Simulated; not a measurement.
# Work function of Pt(111) under B

PBE in the unnamed code; the work function is that of the covered face.

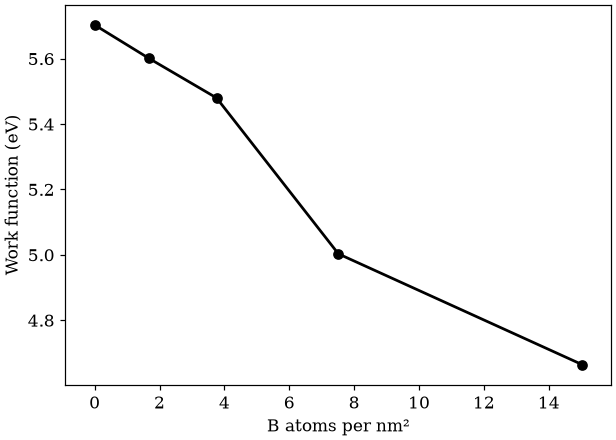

The clean face has 5.70 eV. With B the work function falls to 4.66 eV at 15.0 per nm², the densest layer that was run. B was placed in fcc hollows in every run. Whether layers this dense form on the real surface, or with other sites, isn't tested.

Values given without a source come from calculations.

Measured cost of this study's runs, whether or not they are used above (unnamed code, PBE, cutoff 420 eV), all on 4 threads of Arm Neoverse V1, shared host:

| run | formula | atoms | k-mesh | wall time |
| --- | --- | --- | --- | --- |
| relaxation of atoms | Pt | 4 | 12×12×1 | 17 s |
| relaxation of atoms | BPt36 | 37 | 4×4×1 | 15 min |
| relaxation of atoms and DOS | BPt16 | 17 | 6×6×1 | 2.8 min |
| relaxation of atoms and DOS | BPt8 | 18 | 6×6×1 | 7.3 min |
| relaxation of atoms | BPt4 | 5 | 12×12×1 | 19 s |
